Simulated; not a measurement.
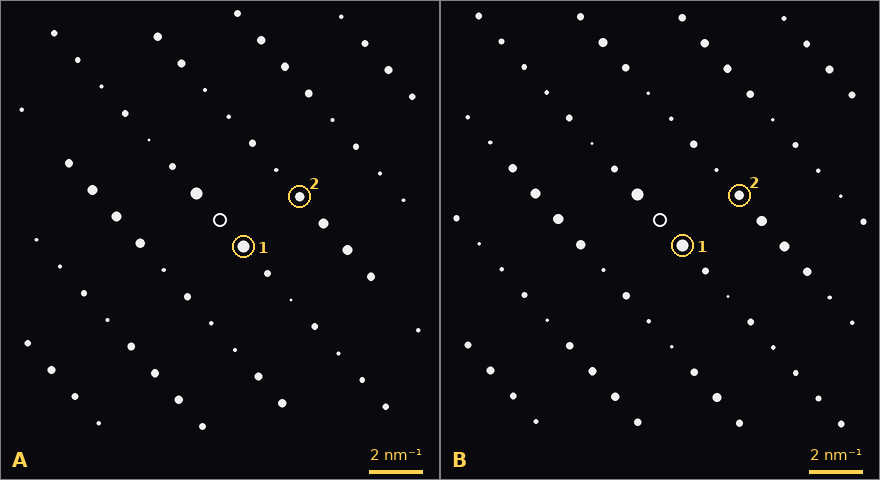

Kinematic electron diffraction patterns (300 kV, B = 0.5 Å², same scale) along [010] of the run's own cell, for the start and the end of one relaxation of Os3O2 with DFT PBE, scalar-relativistic, plane waves, PAW. k mesh 12×12×6. The start is a generated model structure, and the relaxation ends in the nearest stationary point of its symmetry, not necessarily the ground state. Spot 1 is 0 0 -1 and spot 2 is -1 0 -1 in both.

Start structure:

```
Os O
1.0
     4.06042    0.00000    0.00000
    -2.03021    3.51643    0.00000
     0.00000    0.00000    7.41235
Os O
3 2
Direct
  0.00000 0.00000 0.00000
  0.33333 0.66667 0.87383
  0.66667 0.33333 0.12617
  0.33333 0.66667 0.64588
  0.66667 0.33333 0.35412
```

> Which pattern belongs to the start structure, and which to the relaxed one?

A is the start: its cell gives d(1) = 7.412 Å, d(2) = 3.177 Å and an angle of 64.6°. B is the relaxed structure, with d(1) = 7.751 Å (+4.6 %), d(2) = 3.192 Å (+0.5 %) and 65.7°.

> Summarise the relaxation behind the change.

The volume changed by +3.8 % to 21.96 Å³ an atom; with the mean shift removed, the atoms moved by up to 0.11 Å relative to the cell; the space group stayed P-3m1 (No. 164); the free energy fell by 1.4 meV an atom. Relaxed cell: a = 4.044 Å, b = 4.044 Å, c = 7.751 Å, α = 90.00°, β = 90.00°, γ = 120.00°.

Time and hardware: the PBE cell relaxation behind this (5 atoms in its input) needed 3.4 min of wall time on one thread of Arm Neoverse V1, with a peak memory of 0.56 GiB. The command was `dft run input.yaml --threads 1 --pin off --max-ram 2560MiB --backend cpu --events-out ev --progress --plain --runs-dir out`. The host was shared, and the program was a development build.
